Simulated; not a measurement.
# Infrared lines of LaP

LaP, hexagonal, space group P6₃/mmc (No. 194); a = 5.079 Å and c = 6.016 Å. Zone-centre modes computed with PBE from force constants that density-functional perturbation theory gave on 3 × 3 × 2 wavevectors, at the computed lattice constants. Each line is drawn with a width of 6 cm⁻¹, chosen for the plot; the lines are those of transverse modes, and the longitudinal ones of polar modes lie higher.

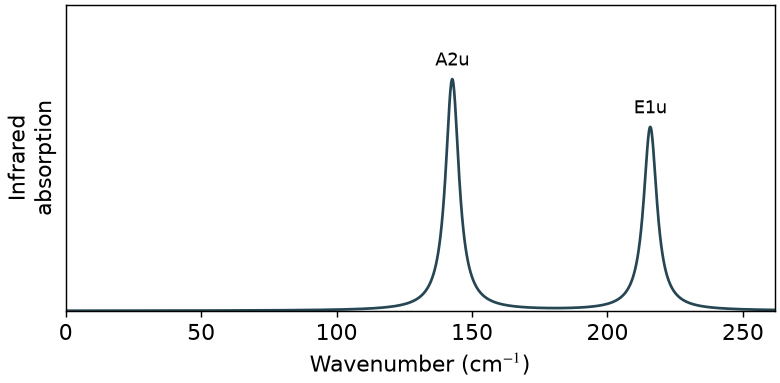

The primitive cell has four atoms, so there are 9 optical modes at the zone centre; they fall on six frequencies. In the infrared spectrum the A2u mode at 142.7 cm⁻¹ is the strongest.

| frequency (cm⁻¹) | modes | infrared (strongest = 100) |
| --- | --- | --- |
| 87.4 | 2 | 0 |
| 121.8 | 1 | 0 |
| 142.7 | 1 | 100 |
| 195.4 | 1 | 0 |
| 210.2 | 2 | 0 |
| 215.8 | 2 | 79 |

The structure was drawn up for calculations; no measured crystal of this kind stands behind it.

Measured cost: 7.1 min on 4 threads of Arm Neoverse V1, shared host (DFPT phonons, PBE, LaP, 4 atoms, k-mesh 9×9×6, cutoff 420 eV, q-mesh 3×3×2).
